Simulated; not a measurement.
## CH₈AlP: molecular dynamics (part 1 of 2)

CH₈AlP, computed with RKS PBE0/6-31G*.

It belongs to a series of runs on one base structure; here: dynamics from the highest image of the converged band. Figures and captions count atoms from 1; the log counts them from 0 in places.

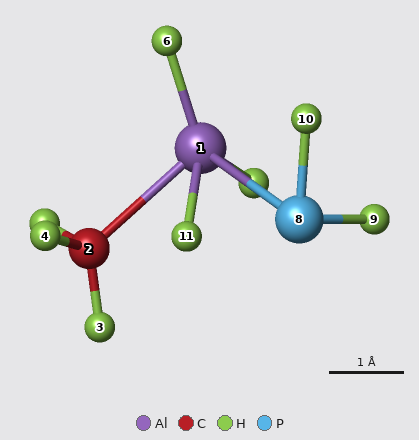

*The input geometry (ball-and-stick view, seen at a tilt; atoms are numbered from 1 in the order of the input). Sticks mark near contacts.*

Bond lengths as drawn: Al–C 2.11 Å, Al–H 1.59 to 1.72 Å, Al–P 2.62 Å, C–H 1.09 to 1.10 Å and H–P 1.42 Å.

## Summary

```json
{"quantity": "outcome", "value": "finished"}
{"quantity": "mean temperature over the second half", "value": "1172 K"}
{"quantity": "trajectory", "value": "119 steps, 59.5 fs"}
{"quantity": "ensemble", "value": "nve"}
{"quantity": "temperature in the input", "value": "300.0 K"}
{"quantity": "time step", "value": "0.5 fs"}
{"quantity": "potential energy (last step)", "value": "−17043.1638 eV"}
{"quantity": "mean-field energy (last step)", "value": "−17043.1638 eV"}
{"quantity": "largest force (length of the vector) (last step)", "value": "4.790 eV/Å"}
{"quantity": "hardware", "value": "1 thread of Arm Neoverse V2, 24 GiB of memory available, shared host"}
{"quantity": "wall time", "value": "5.7 min"}
{"quantity": "peak memory", "value": "0.13 GiB"}
```

## Notes

So short a trajectory is not equilibrated.

## The input
```yaml
crystal:
  periodic: [false, false, false]
  atoms:
    - { symbol: Al, position_ang: [0.073153, -0.450229, 0.254638] }
    - { symbol: C, position_ang: [-0.078985, 0.096735, 2.290479] }
    - { symbol: H, position_ang: [-1.024403, -0.010904, 2.831785] }
    - { symbol: H, position_ang: [0.755615, -0.118936, 2.964983] }
    - { symbol: H, position_ang: [0.001869, 1.1634, 2.024296] }
    - { symbol: H, position_ang: [1.572145, -0.267811, -0.230262] }
    - { symbol: H, position_ang: [-1.260341, -0.048092, -0.504261] }
    - { symbol: P, position_ang: [-0.205901, -2.932554, 1.047816] }
    - { symbol: H, position_ang: [-1.126803, -2.934051, -0.03253] }
    - { symbol: H, position_ang: [0.962387, -3.096226, 0.258383] }
    - { symbol: H, position_ang: [-0.149934, -1.313832, 1.729872] }
basis:
  gaussian: { orbitals: "6-31G*" }
hamiltonian:
  xc: pbe0
md:
  timestep: 0.5
  n_steps: 119
  ensemble: nve
  temperature: 300.0
  initial_velocities: maxwell_boltzmann
  seed: 9001
```

Command:
```bash
dft run input.yaml --threads 1 --pin off --max-ram 2048MiB --backend cpu --events-out ev --progress --plain --runs-dir out
```

## Log
```
Engine: dft, aarch64-unknown-linux-gnu
Functional definition: PBE0
  parameter a = 0.25
  parameter kappa = 0.804
  parameter beta = 0.06672455060314922
  exchange = (1 - a)*pbe_x(kappa = kappa, mu = beta*pi^2/3) + a*exact_x
  correlation = pbe_c(beta = beta)
782 factors; integrals over basis functions are off by at most 5.7e-4 eV
mean field evaluation 1: about -17038.5967 eV, gradient 3.7e1 eV
mean field evaluation 2: about -17037.0397 eV, gradient 4.2e1 eV
mean field evaluation 4: about -17041.9536 eV, gradient 1.3e0 eV
mean field evaluation 8: about -17041.9717 eV, gradient 1.1e-2 eV
mean field -17041.97169720 eV, -626.2809084089 hartree, gradient 4.9e-5 eV, S^2 0.000000; 0 other end points of the search recorded, 0 dependent functions left out
the calculation of the forces begins
reference -17041.97172972 eV, -626.2809096037 hartree; 21, 21 occupied and 48, 48 virtual orbitals, 782 factors
md step     0: t =     0.00 fs  T =   300.0 K  F+E_penalty+E_count = -17041.97169720 eV  E_kin = 0.349002 eV  conserved = -17041.62269521 eV  (22 SCF iters)
these checks for a lower state are left out or cut short: starts, cluster_reference, orbital_swaps, neighbouring_geometries, increment
782 factors; integrals over basis functions are off by at most 5.8e-4 eV
mean field evaluation 16: about -17041.9661 eV, gradient 5.8e-1 eV
mean field -17041.96748872 eV, -626.2807537499 hartree, gradient 2.1e-5 eV, S^2 0.000000; 0 other end points of the search recorded, 0 dependent functions left out
the calculation of the forces begins
reference -17041.96752124 eV, -626.2807549450 hartree; 21, 21 occupied and 48, 48 virtual orbitals, 782 factors
md step     1: t =     0.50 fs  T =   296.4 K  F+E_penalty+E_count = -17041.96748872 eV  E_kin = 0.344822 eV  conserved = -17041.62266708 eV  (21 SCF iters)
[... from here on the SCF iterations and repeated set-up lines of each step are left out, up to the last step ...]
md step     2: t =     1.00 fs  T =   286.1 K  F+E_penalty+E_count = -17041.95540168 eV  E_kin = 0.332840 eV  conserved = -17041.62256195 eV  (22 SCF iters)
md step     3: t =     1.50 fs  T =   270.6 K  F+E_penalty+E_count = -17041.93714346 eV  E_kin = 0.314748 eV  conserved = -17041.62239563 eV  (21 SCF iters)
md step     4: t =     2.00 fs  T =   252.0 K  F+E_penalty+E_count = -17041.91536332 eV  E_kin = 0.293162 eV  conserved = -17041.62220087 eV  (23 SCF iters)
md step     5: t =     2.50 fs  T =   233.1 K  F+E_penalty+E_count = -17041.89314047 eV  E_kin = 0.271121 eV  conserved = -17041.62201958 eV  (22 SCF iters)
md step     6: t =     3.00 fs  T =   216.1 K  F+E_penalty+E_count = -17041.87333392 eV  E_kin = 0.251443 eV  conserved = -17041.62189066 eV  (22 SCF iters)
md step     7: t =     3.50 fs  T =   203.0 K  F+E_penalty+E_count = -17041.85797411 eV  E_kin = 0.236135 eV  conserved = -17041.62183888 eV  (23 SCF iters)
md step     8: t =     4.00 fs  T =   194.3 K  F+E_penalty+E_count = -17041.84788239 eV  E_kin = 0.226016 eV  conserved = -17041.62186670 eV  (23 SCF iters)
md step     9: t =     4.50 fs  T =   189.7 K  F+E_penalty+E_count = -17041.84263581 eV  E_kin = 0.220682 eV  conserved = -17041.62195384 eV  (23 SCF iters)
md step    10: t =     5.00 fs  T =   188.1 K  F+E_penalty+E_count = -17041.84086872 eV  E_kin = 0.218800 eV  conserved = -17041.62206838 eV  (22 SCF iters)
md step    11: t =     5.50 fs  T =   187.9 K  F+E_penalty+E_count = -17041.84077098 eV  E_kin = 0.218595 eV  conserved = -17041.62217646 eV  (22 SCF iters)
md step    12: t =     6.00 fs  T =   187.7 K  F+E_penalty+E_count = -17041.84060893 eV  E_kin = 0.218355 eV  conserved = -17041.62225358 eV  (23 SCF iters)
md step    13: t =     6.50 fs  T =   186.4 K  F+E_penalty+E_count = -17041.83911220 eV  E_kin = 0.216823 eV  conserved = -17041.62228960 eV  (22 SCF iters)
md step    14: t =     7.00 fs  T =   183.4 K  F+E_penalty+E_count = -17041.83565170 eV  E_kin = 0.213365 eV  conserved = -17041.62228635 eV  (22 SCF iters)
md step    15: t =     7.50 fs  T =   178.8 K  F+E_penalty+E_count = -17041.83022080 eV  E_kin = 0.207966 eV  conserved = -17041.62225466 eV  (21 SCF iters)
md step    16: t =     8.00 fs  T =   172.8 K  F+E_penalty+E_count = -17041.82327574 eV  E_kin = 0.201067 eV  conserved = -17041.62220912 eV  (23 SCF iters)
md step    17: t =     8.50 fs  T =   166.2 K  F+E_penalty+E_count = -17041.81551429 eV  E_kin = 0.193352 eV  conserved = -17041.62216279 eV  (23 SCF iters)
md step    18: t =     9.00 fs  T =   159.5 K  F+E_penalty+E_count = -17041.80766618 eV  E_kin = 0.185541 eV  conserved = -17041.62212502 eV  (22 SCF iters)
md step    19: t =     9.50 fs  T =   153.2 K  F+E_penalty+E_count = -17041.80033988 eV  E_kin = 0.178240 eV  conserved = -17041.62210033 eV  (24 SCF iters)
md step    20: t =    10.00 fs  T =   147.7 K  F+E_penalty+E_count = -17041.79394451 eV  E_kin = 0.171855 eV  conserved = -17041.62208912 eV  (22 SCF iters)
md step    21: t =    10.50 fs  T =   143.2 K  F+E_penalty+E_count = -17041.78867654 eV  E_kin = 0.166587 eV  conserved = -17041.62208947 eV  (23 SCF iters)
md step    22: t =    11.00 fs  T =   139.6 K  F+E_penalty+E_count = -17041.78454452 eV  E_kin = 0.162445 eV  conserved = -17041.62209928 eV  (23 SCF iters)
md step    23: t =    11.50 fs  T =   136.9 K  F+E_penalty+E_count = -17041.78140202 eV  E_kin = 0.159285 eV  conserved = -17041.62211737 eV  (23 SCF iters)
md step    24: t =    12.00 fs  T =   134.8 K  F+E_penalty+E_count = -17041.77897136 eV  E_kin = 0.156829 eV  conserved = -17041.62214275 eV  (23 SCF iters)
md step    25: t =    12.50 fs  T =   133.0 K  F+E_penalty+E_count = -17041.77686304 eV  E_kin = 0.154689 eV  conserved = -17041.62217377 eV  (23 SCF iters)
md step    26: t =    13.00 fs  T =   131.0 K  F+E_penalty+E_count = -17041.77461007 eV  E_kin = 0.152404 eV  conserved = -17041.62220633 eV  (23 SCF iters)
md step    27: t =    13.50 fs  T =   128.5 K  F+E_penalty+E_count = -17041.77174154 eV  E_kin = 0.149510 eV  conserved = -17041.62223188 eV  (23 SCF iters)
md step    28: t =    14.00 fs  T =   125.2 K  F+E_penalty+E_count = -17041.76790971 eV  E_kin = 0.145670 eV  conserved = -17041.62223999 eV  (23 SCF iters)
md step    29: t =    14.50 fs  T =   121.1 K  F+E_penalty+E_count = -17041.76304701 eV  E_kin = 0.140825 eV  conserved = -17041.62222234 eV  (23 SCF iters)
md step    30: t =    15.00 fs  T =   116.3 K  F+E_penalty+E_count = -17041.75749598 eV  E_kin = 0.135322 eV  conserved = -17041.62217405 eV  (23 SCF iters)
md step    31: t =    15.50 fs  T =   111.7 K  F+E_penalty+E_count = -17041.75205380 eV  E_kin = 0.129952 eV  conserved = -17041.62210183 eV  (24 SCF iters)
md step    32: t =    16.00 fs  T =   108.2 K  F+E_penalty+E_count = -17041.74786535 eV  E_kin = 0.125843 eV  conserved = -17041.62202224 eV  (23 SCF iters)
md step    33: t =    16.50 fs  T =   106.8 K  F+E_penalty+E_count = -17041.74617622 eV  E_kin = 0.124221 eV  conserved = -17041.62195549 eV  (23 SCF iters)
md step    34: t =    17.00 fs  T =   108.4 K  F+E_penalty+E_count = -17041.74802477 eV  E_kin = 0.126108 eV  conserved = -17041.62191726 eV  (23 SCF iters)
md step    35: t =    17.50 fs  T =   113.5 K  F+E_penalty+E_count = -17041.75399936 eV  E_kin = 0.132087 eV  conserved = -17041.62191252 eV  (22 SCF iters)
md step    36: t =    18.00 fs  T =   122.3 K  F+E_penalty+E_count = -17041.76416875 eV  E_kin = 0.142237 eV  conserved = -17041.62193177 eV  (23 SCF iters)
md step    37: t =    18.50 fs  T =   134.3 K  F+E_penalty+E_count = -17041.77822652 eV  E_kin = 0.156270 eV  conserved = -17041.62195641 eV  (23 SCF iters)
md step    38: t =    19.00 fs  T =   149.4 K  F+E_penalty+E_count = -17041.79578277 eV  E_kin = 0.173818 eV  conserved = -17041.62196511 eV  (26 SCF iters)
md step    39: t =    19.50 fs  T =   167.4 K  F+E_penalty+E_count = -17041.81668936 eV  E_kin = 0.194746 eV  conserved = -17041.62194314 eV  (27 SCF iters)
md step    40: t =    20.00 fs  T =   188.6 K  F+E_penalty+E_count = -17041.84127568 eV  E_kin = 0.219389 eV  conserved = -17041.62188694 eV  (23 SCF iters)
md step    41: t =    20.50 fs  T =   213.7 K  F+E_penalty+E_count = -17041.87042562 eV  E_kin = 0.248621 eV  conserved = -17041.62180446 eV  (26 SCF iters)
md step    42: t =    21.00 fs  T =   243.9 K  F+E_penalty+E_count = -17041.90547829 eV  E_kin = 0.283763 eV  conserved = -17041.62171556 eV  (27 SCF iters)
md step    43: t =    21.50 fs  T =   280.5 K  F+E_penalty+E_count = -17041.94795027 eV  E_kin = 0.326297 eV  conserved = -17041.62165293 eV  (26 SCF iters)
md step    44: t =    22.00 fs  T =   324.4 K  F+E_penalty+E_count = -17041.99906389 eV  E_kin = 0.377397 eV  conserved = -17041.62166668 eV  (27 SCF iters)
md step    45: t =    22.50 fs  T =   375.8 K  F+E_penalty+E_count = -17042.05903023 eV  E_kin = 0.437201 eV  conserved = -17041.62182894 eV  (27 SCF iters)
md step    46: t =    23.00 fs  T =   433.1 K  F+E_penalty+E_count = -17042.12603547 eV  E_kin = 0.503803 eV  conserved = -17041.62223283 eV  (28 SCF iters)
md step    47: t =    23.50 fs  T =   491.7 K  F+E_penalty+E_count = -17042.19498701 eV  E_kin = 0.572021 eV  conserved = -17041.62296644 eV  (27 SCF iters)
md step    48: t =    24.00 fs  T =   543.6 K  F+E_penalty+E_count = -17042.25644361 eV  E_kin = 0.632405 eV  conserved = -17041.62403839 eV  (28 SCF iters)
md step    49: t =    24.50 fs  T =   577.3 K  F+E_penalty+E_count = -17042.29688284 eV  E_kin = 0.671649 eV  conserved = -17041.62523383 eV  (28 SCF iters)
md step    50: t =    25.00 fs  T =   581.4 K  F+E_penalty+E_count = -17042.30236155 eV  E_kin = 0.676399 eV  conserved = -17041.62596229 eV  (27 SCF iters)
md step    51: t =    25.50 fs  T =   551.9 K  F+E_penalty+E_count = -17042.26739640 eV  E_kin = 0.642029 eV  conserved = -17041.62536736 eV  (28 SCF iters)
md step    52: t =    26.00 fs  T =   501.7 K  F+E_penalty+E_count = -17042.20671532 eV  E_kin = 0.583657 eV  conserved = -17041.62305824 eV  (28 SCF iters)
md step    53: t =    26.50 fs  T =   463.1 K  F+E_penalty+E_count = -17042.15892126 eV  E_kin = 0.538755 eV  conserved = -17041.62016615 eV  (27 SCF iters)
md step    54: t =    27.00 fs  T =   472.2 K  F+E_penalty+E_count = -17042.16837736 eV  E_kin = 0.549336 eV  conserved = -17041.61904119 eV  (27 SCF iters)
md step    55: t =    27.50 fs  T =   542.3 K  F+E_penalty+E_count = -17042.25171163 eV  E_kin = 0.630907 eV  conserved = -17041.62080482 eV  (28 SCF iters)
md step    56: t =    28.00 fs  T =   652.0 K  F+E_penalty+E_count = -17042.38244905 eV  E_kin = 0.758532 eV  conserved = -17041.62391725 eV  (28 SCF iters)
md step    57: t =    28.50 fs  T =   761.9 K  F+E_penalty+E_count = -17042.51246165 eV  E_kin = 0.886373 eV  conserved = -17041.62608824 eV  (25 SCF iters)
md step    58: t =    29.00 fs  T =   841.3 K  F+E_penalty+E_count = -17042.60518180 eV  E_kin = 0.978706 eV  conserved = -17041.62647555 eV  (28 SCF iters)
md step    59: t =    29.50 fs  T =   880.4 K  F+E_penalty+E_count = -17042.64985696 eV  E_kin = 1.024238 eV  conserved = -17041.62561885 eV  (28 SCF iters)
md step    60: t =    30.00 fs  T =   886.3 K  F+E_penalty+E_count = -17042.65544197 eV  E_kin = 1.031075 eV  conserved = -17041.62436690 eV  (27 SCF iters)
md step    61: t =    30.50 fs  T =   872.7 K  F+E_penalty+E_count = -17042.63853073 eV  E_kin = 1.015268 eV  conserved = -17041.62326245 eV  (28 SCF iters)
md step    62: t =    31.00 fs  T =   853.0 K  F+E_penalty+E_count = -17042.61486397 eV  E_kin = 0.992371 eV  conserved = -17041.62249295 eV  (28 SCF iters)
md step    63: t =    31.50 fs  T =   837.2 K  F+E_penalty+E_count = -17042.59593112 eV  E_kin = 0.973893 eV  conserved = -17041.62203817 eV  (28 SCF iters)
md step    64: t =    32.00 fs  T =   831.3 K  F+E_penalty+E_count = -17042.58883030 eV  E_kin = 0.967028 eV  conserved = -17041.62180190 eV  (28 SCF iters)
md step    65: t =    32.50 fs  T =   838.8 K  F+E_penalty+E_count = -17042.59745449 eV  E_kin = 0.975765 eV  conserved = -17041.62168940 eV  (26 SCF iters)
md step    66: t =    33.00 fs  T =   861.4 K  F+E_penalty+E_count = -17042.62379249 eV  E_kin = 1.002148 eV  conserved = -17041.62164411 eV  (27 SCF iters)
md step    67: t =    33.50 fs  T =   900.0 K  F+E_penalty+E_count = -17042.66872412 eV  E_kin = 1.047059 eV  conserved = -17041.62166508 eV  (27 SCF iters)
md step    68: t =    34.00 fs  T =   954.3 K  F+E_penalty+E_count = -17042.73202713 eV  E_kin = 1.110216 eV  conserved = -17041.62181075 eV  (26 SCF iters)
md step    69: t =    34.50 fs  T =  1022.3 K  F+E_penalty+E_count = -17042.81152798 eV  E_kin = 1.189336 eV  conserved = -17041.62219168 eV  (25 SCF iters)
md step    70: t =    35.00 fs  T =  1099.1 K  F+E_penalty+E_count = -17042.90152195 eV  E_kin = 1.278576 eV  conserved = -17041.62294569 eV  (25 SCF iters)
md step    71: t =    35.50 fs  T =  1174.8 K  F+E_penalty+E_count = -17042.99090606 eV  E_kin = 1.366733 eV  conserved = -17041.62417292 eV  (26 SCF iters)
md step    72: t =    36.00 fs  T =  1234.6 K  F+E_penalty+E_count = -17043.06210446 eV  E_kin = 1.436309 eV  conserved = -17041.62579576 eV  (26 SCF iters)
md step    73: t =    36.50 fs  T =  1259.8 K  F+E_penalty+E_count = -17043.09294410 eV  E_kin = 1.465611 eV  conserved = -17041.62733293 eV  (26 SCF iters)
md step    74: t =    37.00 fs  T =  1235.1 K  F+E_penalty+E_count = -17043.06463836 eV  E_kin = 1.436894 eV  conserved = -17041.62774448 eV  (26 SCF iters)
md step    75: t =    37.50 fs  T =  1161.7 K  F+E_penalty+E_count = -17042.97729739 eV  E_kin = 1.351440 eV  conserved = -17041.62585757 eV  (26 SCF iters)
md step    76: t =    38.00 fs  T =  1068.9 K  F+E_penalty+E_count = -17042.86536002 eV  E_kin = 1.243522 eV  conserved = -17041.62183827 eV  (25 SCF iters)
md step    77: t =    38.50 fs  T =  1008.6 K  F+E_penalty+E_count = -17042.79181273 eV  E_kin = 1.173383 eV  conserved = -17041.61843000 eV  (27 SCF iters)
md step    78: t =    39.00 fs  T =  1021.6 K  F+E_penalty+E_count = -17042.80731786 eV  E_kin = 1.188510 eV  conserved = -17041.61880827 eV  (27 SCF iters)
md step    79: t =    39.50 fs  T =  1103.4 K  F+E_penalty+E_count = -17042.90623725 eV  E_kin = 1.283681 eV  conserved = -17041.62255650 eV  (26 SCF iters)
md step    80: t =    40.00 fs  T =  1208.7 K  F+E_penalty+E_count = -17043.03235969 eV  E_kin = 1.406103 eV  conserved = -17041.62625692 eV  (26 SCF iters)
md step    81: t =    40.50 fs  T =  1288.6 K  F+E_penalty+E_count = -17043.12672032 eV  E_kin = 1.499063 eV  conserved = -17041.62765743 eV  (26 SCF iters)
md step    82: t =    41.00 fs  T =  1319.6 K  F+E_penalty+E_count = -17043.16214303 eV  E_kin = 1.535130 eV  conserved = -17041.62701283 eV  (26 SCF iters)
md step    83: t =    41.50 fs  T =  1304.2 K  F+E_penalty+E_count = -17043.14278972 eV  E_kin = 1.517255 eV  conserved = -17041.62553454 eV  (26 SCF iters)
md step    84: t =    42.00 fs  T =  1258.1 K  F+E_penalty+E_count = -17043.08765005 eV  E_kin = 1.463550 eV  conserved = -17041.62410002 eV  (26 SCF iters)
md step    85: t =    42.50 fs  T =  1198.4 K  F+E_penalty+E_count = -17043.01711929 eV  E_kin = 1.394103 eV  conserved = -17041.62301641 eV  (25 SCF iters)
md step    86: t =    43.00 fs  T =  1139.2 K  F+E_penalty+E_count = -17042.94749477 eV  E_kin = 1.325234 eV  conserved = -17041.62226098 eV  (27 SCF iters)
md step    87: t =    43.50 fs  T =  1090.7 K  F+E_penalty+E_count = -17042.89059022 eV  E_kin = 1.268864 eV  conserved = -17041.62172668 eV  (27 SCF iters)
md step    88: t =    44.00 fs  T =  1060.4 K  F+E_penalty+E_count = -17042.85494463 eV  E_kin = 1.233599 eV  conserved = -17041.62134607 eV  (27 SCF iters)
md step    89: t =    44.50 fs  T =  1053.4 K  F+E_penalty+E_count = -17042.84662635 eV  E_kin = 1.225494 eV  conserved = -17041.62113200 eV  (26 SCF iters)
md step    90: t =    45.00 fs  T =  1072.6 K  F+E_penalty+E_count = -17042.86896537 eV  E_kin = 1.247802 eV  conserved = -17041.62116340 eV  (26 SCF iters)
md step    91: t =    45.50 fs  T =  1117.3 K  F+E_penalty+E_count = -17042.92134778 eV  E_kin = 1.299789 eV  conserved = -17041.62155844 eV  (26 SCF iters)
md step    92: t =    46.00 fs  T =  1182.0 K  F+E_penalty+E_count = -17042.99751179 eV  E_kin = 1.375077 eV  conserved = -17041.62243482 eV  (27 SCF iters)
md step    93: t =    46.50 fs  T =  1255.1 K  F+E_penalty+E_count = -17043.08399500 eV  E_kin = 1.460149 eV  conserved = -17041.62384631 eV  (27 SCF iters)
md step    94: t =    47.00 fs  T =  1318.7 K  F+E_penalty+E_count = -17043.15980454 eV  E_kin = 1.534151 eV  conserved = -17041.62565367 eV  (25 SCF iters)
md step    95: t =    47.50 fs  T =  1351.3 K  F+E_penalty+E_count = -17043.19928780 eV  E_kin = 1.571965 eV  conserved = -17041.62732290 eV  (26 SCF iters)
md step    96: t =    48.00 fs  T =  1335.1 K  F+E_penalty+E_count = -17043.18097922 eV  E_kin = 1.553169 eV  conserved = -17041.62780986 eV  (25 SCF iters)
md step    97: t =    48.50 fs  T =  1269.8 K  F+E_penalty+E_count = -17043.10319803 eV  E_kin = 1.477165 eV  conserved = -17041.62603310 eV  (26 SCF iters)
md step    98: t =    49.00 fs  T =  1182.7 K  F+E_penalty+E_count = -17042.99821970 eV  E_kin = 1.375940 eV  conserved = -17041.62227970 eV  (27 SCF iters)
md step    99: t =    49.50 fs  T =  1122.4 K  F+E_penalty+E_count = -17042.92498361 eV  E_kin = 1.305786 eV  conserved = -17041.61919736 eV  (26 SCF iters)
md step   100: t =    50.00 fs  T =  1126.2 K  F+E_penalty+E_count = -17042.92973667 eV  E_kin = 1.310148 eV  conserved = -17041.61958837 eV  (27 SCF iters)
md step   101: t =    50.50 fs  T =  1189.8 K  F+E_penalty+E_count = -17043.00701815 eV  E_kin = 1.384155 eV  conserved = -17041.62286316 eV  (27 SCF iters)
md step   102: t =    51.00 fs  T =  1273.7 K  F+E_penalty+E_count = -17043.10765539 eV  E_kin = 1.481756 eV  conserved = -17041.62589949 eV  (26 SCF iters)
md step   103: t =    51.50 fs  T =  1337.3 K  F+E_penalty+E_count = -17043.18262093 eV  E_kin = 1.555787 eV  conserved = -17041.62683366 eV  (27 SCF iters)
md step   104: t =    52.00 fs  T =  1363.3 K  F+E_penalty+E_count = -17043.21201831 eV  E_kin = 1.585943 eV  conserved = -17041.62607562 eV  (26 SCF iters)
md step   105: t =    52.50 fs  T =  1355.8 K  F+E_penalty+E_count = -17043.20206177 eV  E_kin = 1.577272 eV  conserved = -17041.62479005 eV  (26 SCF iters)
md step   106: t =    53.00 fs  T =  1328.3 K  F+E_penalty+E_count = -17043.16902454 eV  E_kin = 1.545305 eV  conserved = -17041.62371946 eV  (24 SCF iters)
md step   107: t =    53.50 fs  T =  1293.5 K  F+E_penalty+E_count = -17043.12776218 eV  E_kin = 1.504732 eV  conserved = -17041.62302975 eV  (28 SCF iters)
md step   108: t =    54.00 fs  T =  1260.0 K  F+E_penalty+E_count = -17043.08838886 eV  E_kin = 1.465792 eV  conserved = -17041.62259703 eV  (28 SCF iters)
md step   109: t =    54.50 fs  T =  1233.7 K  F+E_penalty+E_count = -17043.05751698 eV  E_kin = 1.435247 eV  conserved = -17041.62226989 eV  (27 SCF iters)
md step   110: t =    55.00 fs  T =  1219.1 K  F+E_penalty+E_count = -17043.04023781 eV  E_kin = 1.418254 eV  conserved = -17041.62198375 eV  (28 SCF iters)
md step   111: t =    55.50 fs  T =  1219.9 K  F+E_penalty+E_count = -17043.04097516 eV  E_kin = 1.419199 eV  conserved = -17041.62177593 eV  (26 SCF iters)
md step   112: t =    56.00 fs  T =  1238.8 K  F+E_penalty+E_count = -17043.06287413 eV  E_kin = 1.441116 eV  conserved = -17041.62175811 eV  (26 SCF iters)
md step   113: t =    56.50 fs  T =  1275.7 K  F+E_penalty+E_count = -17043.10609517 eV  E_kin = 1.484015 eV  conserved = -17041.62208043 eV  (26 SCF iters)
```
